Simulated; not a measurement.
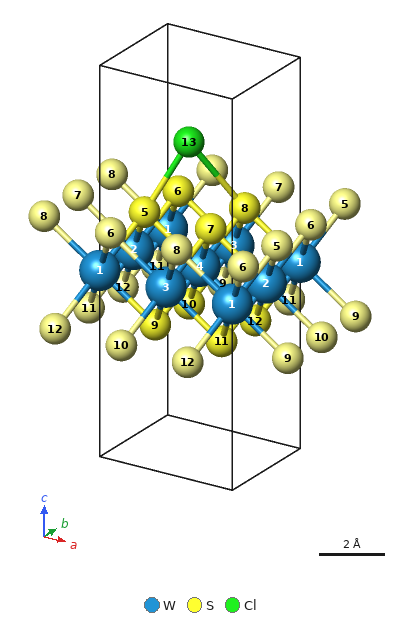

Figure 1. The input geometry (ball-and-stick view of the cell of the calculation, with the vacuum cut short, seen slightly off an axis; neighbours outside the cell are drawn fainter; atoms are numbered from 1 in the order of the input).

## Single-point calculation, with input and output: W$_{4}$S$_{8}$Cl

W$_{4}$S$_{8}$Cl (slab, 13 atoms in the cell), set up with DFT, PBE, dispersion d3bj, plane waves, norm-conserving potentials, spin-orbit coupling.

## Input
```yaml
crystal:
  lattice:
    - [6.3373524862, 0.0, 0.0]
    - [-3.1686762431, 5.4883082458, 0.0]
    - [0.0, 0.0, 18.6857338511]
  atoms:
    - { symbol: W, position: [0.0, 0.0, 0.2993121367] }
    - { symbol: W, position: [0.0, 0.5, 0.2993121367] }
    - { symbol: W, position: [0.5, 0.0, 0.2993121367] }
    - { symbol: W, position: [0.5, 0.5, 0.2993121367] }
    - { symbol: S, position: [0.1666666667, 0.3333333333, 0.3845572193] }
    - { symbol: S, position: [0.1666666667, 0.8333333333, 0.3845572193] }
    - { symbol: S, position: [0.6666666667, 0.3333333333, 0.3845572193] }
    - { symbol: S, position: [0.6666666667, 0.8333333333, 0.3845572193] }
    - { symbol: S, position: [0.3333333333, 0.1666666667, 0.2140670541] }
    - { symbol: S, position: [0.3333333333, 0.6666666667, 0.2140670541] }
    - { symbol: S, position: [0.8333333333, 0.1666666667, 0.2140670541] }
    - { symbol: S, position: [0.8333333333, 0.6666666667, 0.2140670541] }
    - { symbol: Cl, position: [0.4166666667, 0.5, 0.506461592], spin: 1.0 }
basis:
  ecutwfc: 420
kpoints:
  mp_grid: { grid: [6, 6, 1] }
hamiltonian:
  xc: pbe
  pseudopotentials: { kind: nc }
  dispersion: d3bj
scf:
  occupations: { method: gaussian, width: 0.1 }
  max_iter: 50
output:
  forces: true
  eigenvalues: true
magnetization:
  spin_polarized: true
  spin_orbit: true
efield:
  axis: 3
  dipole_correction: true
  ramp_width: 0.04
```

Hardware: 4 threads of Arm Neoverse V1, 24 GiB of memory available, shared host.

Run as:
```bash
dft run input.yaml --threads 4 --pin off --max-ram 12288MiB --backend cpu --events-out ev --progress --plain --runs-dir out
```

## Output
```
Error: 2 input errors — fix all and re-run
  1. inconsistent input (magnetization.spin_orbit, magnetization.noncollinear): true requires noncollinear: true — spin–orbit coupling acts on 2-spinor wavefunctions; set both flags
  2. inconsistent input (magnetization.spin_orbit, hamiltonian.pseudopotentials.kind): true requires a fully-relativistic hamiltonian.pseudopotentials.kind (nc_fr or paw_fr), or kind: all_electron without datasets and paw, which then solves Dirac's equation on LAPW. paw_fr resolves this project's PAW files (source: dft) by j as it reads them
```

## What the run reported

```csv
quantity,value
outcome,refused by the program
```

The input was spoiled on purpose: spin-orbit coupling on scalar files (`magnetization` and `hamiltonian.pseudopotentials`). The program refused the input: “2 input errors — fix all and re-run 1. inconsistent input (magnetization.spin_orbit, magnetization.noncollinear): true requires noncollinear: true — spin–orbit coupling acts on 2-spinor wavefunctions; set both flags 2 …”

The run behind this (13 atoms in its input) lasted 0.02 s of wall time on 4 threads of Arm Neoverse V1. The machine was shared, so the time is rough. The program was a development build.
